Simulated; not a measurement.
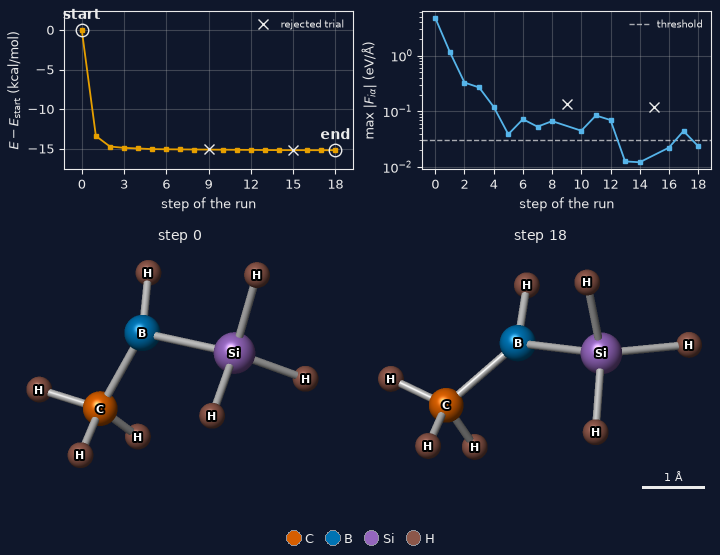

First and last geometry of a relaxation of CH7BSi (coarse preliminary run), with the history of the run. A ball-and-stick model, seen from a free direction.

The start comes from a force field.

Method: RKS PBE-D4/def2-SVP.

The input:
```yaml
crystal:
  periodic: [false, false, false]
  atoms:
    - {symbol: C, position_ang: [-1.121600, 0.754900, -0.541000]}
    - {symbol: B, position_ang: [0.344400, 0.337600, -0.596200]}
    - {symbol: Si, position_ang: [0.974500, -0.795100, 0.819300]}
    - {symbol: H, position_ang: [-1.753000, -0.059000, -0.764500]}
    - {symbol: H, position_ang: [-1.339000, 1.574800, -1.338500]}
    - {symbol: H, position_ang: [-1.409800, 1.229000, 0.447500]}
    - {symbol: H, position_ang: [0.827000, 0.119900, -1.659800]}
    - {symbol: H, position_ang: [0.478100, -2.127500, 0.676400]}
    - {symbol: H, position_ang: [0.606100, -0.218200, 2.172500]}
    - {symbol: H, position_ang: [2.476400, -0.867700, 0.787300]}
basis:
  gaussian: {orbitals: def2-SVP}
hamiltonian: {xc: pbe, dispersion: d4}
relax: {f_tol: 0.03, max_steps: 200}
```

### Read the history and describe the run.

It converged. After 16 accepted moves (18 points after the start) the energy has fallen by 15.2 kcal/mol. The largest force component goes from 4.8 to 0.024 eV/Å. The line search rejected the trial steps at points 9, 15 of the run, counted from 0. The forces were under the threshold at step 13 (counted from 0), but the run went on from there. The atom that moves furthest after the best rigid fit is H8 (0.73 Å). Largest moves by element: H 0.73 Å, B 0.41 Å, C 0.24 Å, Si 0.12 Å. Some distances before and after: B2–Si3 1.919 → 2.027 Å, Si3–H8 1.429 → 1.511 Å, C1–H4 1.054 → 1.124 Å, C1–H5 1.164 → 1.109 Å. Among the angles between lasting bonds that change: B2–C1–H4 110.9° → 101.3°, C1–B2–Si3 116.8° → 124.7°, H5–C1–H6 104.8° → 110.9°.

Cost: a run of the calculation behind this (10 atoms in its input) took 24 s (wall time) on 2 threads (processor not recorded). The program was a development build.
